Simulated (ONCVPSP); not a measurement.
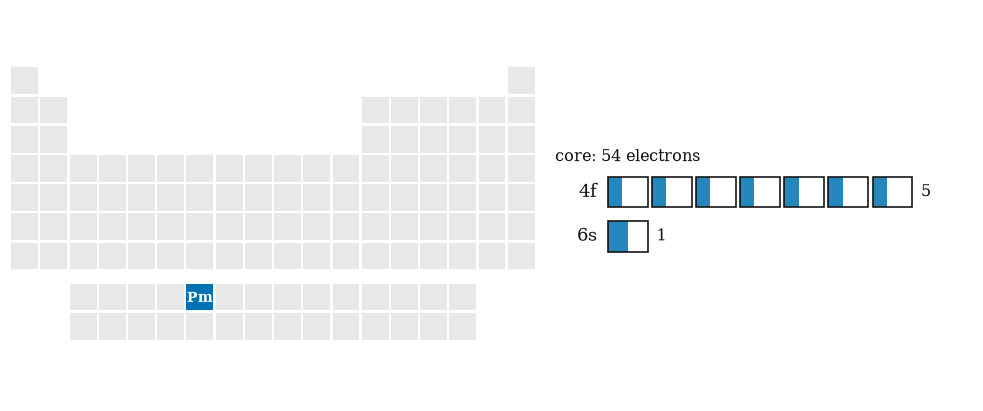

Figure 1. Left, the place of promethium in the periodic table; right, the valence shells of the reference configuration: a box for each of the 2l + 1 orbitals, shaded by the share of the shell that is filled, with the electron count at the right.

Pseudopotential generation, with input and output: Pm

- system: promethium (Pm, Z = 61), core [Xe], reference valence 4f5 6s1 (an ion of charge +1), valence charge 7.
- method: ONCV potential, LDA (Perdew-Zunger), fully relativistic, made with ONCVPSP 4.0.1

Input file:
```
# ATOM AND REFERENCE CONFIGURATION
# atsym  z   nc   nv     iexc    psfile
  Pm 61.00   11    2        3      upf
#
#   n    l    f
    1    0    2.00
    2    0    2.00
    2    1    6.00
    3    0    2.00
    3    1    6.00
    3    2   10.00
    4    0    2.00
    4    1    6.00
    4    2   10.00
    5    0    2.00
    5    1    6.00
    4    3    5.00
    6    0    1.00
#
# PSEUDOPOTENTIAL AND OPTIMIZATION
# lmax
    3
#
#   l,   rc,      ep,       ncon, nbas, qcut
    0    2.70    0.00    5    8    2.50
    1    2.45    0.20    5    8    3.20
    2    2.35    0.10    4    7    4.80
    3    0.80    0.00    5    7   12.00
#
# LOCAL POTENTIAL
# lloc, lpopt,  rc(5),   dvloc0
    4    4    0.60    6.00
#
# VANDERBILT-KLEINMAN-BYLANDER PROJECTORs
# l, nproj, debl
    0    1    2.10
    1    2    1.10
    2    2    3.20
    3    1    2.70
#
# MODEL CORE CHARGE
# icmod, fcfact, rcfact
    3    2.25    1.70
#
# LOG DERIVATIVE ANALYSIS
# epsh1, epsh2, depsh
   -2.00    5.00    0.02
#
# OUTPUT GRID
# rlmax, drl
    6.00    0.01
#
# TEST CONFIGURATIONS
# ncnf
    4
# nvcnf
#   n    l    f
    2
    4    3    5.00
    6    0    2.00
#
    2
    4    3    5.00
    6    0    0.00
#
    2
    4    3    4.00
    6    0    0.00
#
    3
    4    3    5.00
    6    0    0.00
    6    1    1.00
#
```

Hardware: 1 CPU thread, shared host.

Run as:
```bash
oncvpspr.x < Pm.dat > Pm.out
```

Log (extracts):
```
ONCVPSP  (Optimized Norm-Conservinng Vanderbilt PSeudopotential)
relativistic version 4.0.1

#   n    l    f        energy (Ha)
    1    0    2.00    -1.6516278D+03
    2    0    2.00    -2.6863776D+02
    2    1    6.00    -2.3393911D+02    -2.5450278D+02
    3    0    2.00    -5.8734686D+01
    3    1    6.00    -4.8530641D+01    -5.2663640D+01
    3    2   10.00    -3.7047318D+01    -3.7943945D+01
    4    0    2.00    -1.1838868D+01
    4    1    6.00    -8.6222832D+00    -9.5300096D+00
    4    2   10.00    -4.6580583D+00    -4.8193098D+00
    5    0    2.00    -1.7663796D+00
    5    1    6.00    -1.0242776D+00    -1.1465971D+00
    4    3    5.00    -3.0173123D-01    -3.1913857D-01
    6    0    1.00    -3.1485258D-01

Reference configufation results
  iterations    30
  all-electron total energy (Ha)   -1.00198445D+04

Begin loop to  construct optimized pseudo wave functions
and semi-local pseudopoentials for all angular momenta

Calculating optimized projector #   1

 for l=   0

    Fraction of norm inside rc  0.150695
    Optimizing pswf for qcut=   2.50 a_B^-1,  ecut=   3.11 Ha

optimize: ERROR ps0norm > uunorm, code will stop
```

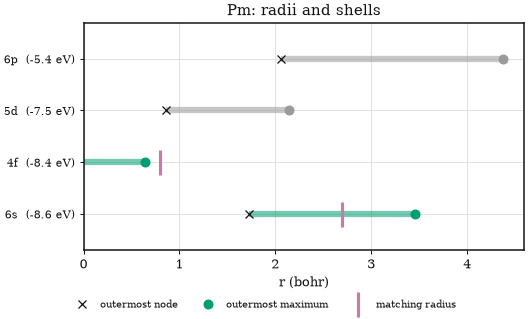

Figure 2. Outer shells of the all-electron reference atom: each bar runs from the outermost node (or the nucleus) to the outermost maximum of u(r); the tick is the radius chosen for the pseudo-wave. Shells without a tick have no pseudo-wave of their own. Levels, nodes and maxima are from ld1.x, scalar-relativistic.

- Radii against the shells: 6s: 2.70 bohr, between node and maximum; 4f: 0.80 bohr, outside the maximum.

Outcome:

| quantity | value |
| --- | --- |
| outcome | ended with an error |
| wall time | 0.51 s |

What went wrong:

The generator stopped with the message “optimize: ERROR ps0norm > uunorm, code will stop”. In words: the continuity conditions at rc already need more norm inside rc than the all-electron wave has, so norm conservation cannot be met. It was at work on the s channel when it stopped.
